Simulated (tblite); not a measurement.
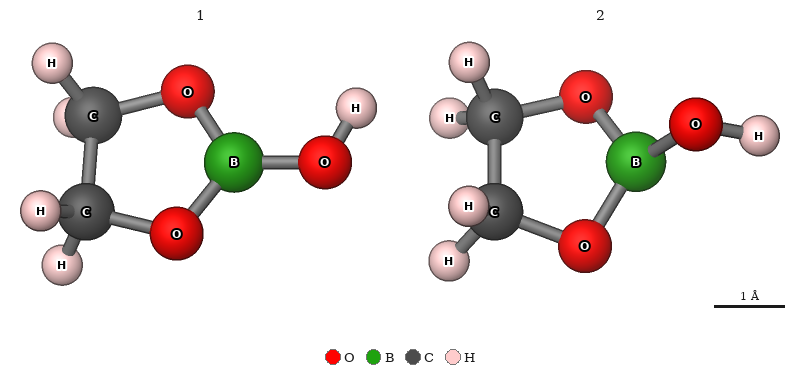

Two geometries of C₂H₅BO₃, drawn at one scale. One is the start of a relaxation, the other its converged end. A ball-and-stick model, seen at a tilt.

The calculation used GFN2-xTB geometry optimisation, gas phase in tblite. 

Which one is relaxed?

Structure 1 is the relaxed one. After 59 geometry steps the energy has fallen by 1.697 eV. The largest move after the best rigid fit is that of an O atom, 0.83 Å. By element the largest moves are O 0.83 Å, H 0.59 Å, B 0.35 Å, C 0.12 Å. Some distances before and after: B–O 1.478 → 1.341 Å, B–O 1.449 → 1.369 Å, B–O 1.443 → 1.384 Å, C–H 1.124 → 1.094 Å. Among the angles between lasting bonds that change: B–O–H 104.1° → 113.9°, B–O–C 100.2° → 108.7°, O–B–O 117.9° → 124.3°.

Cost: the GFN2-xTB geometry optimisation behind this (11 atoms in its input) took 0.23 s of wall time on one thread of Arm Neoverse V1, with a peak memory of 0.18 GiB. The host was shared with other jobs.
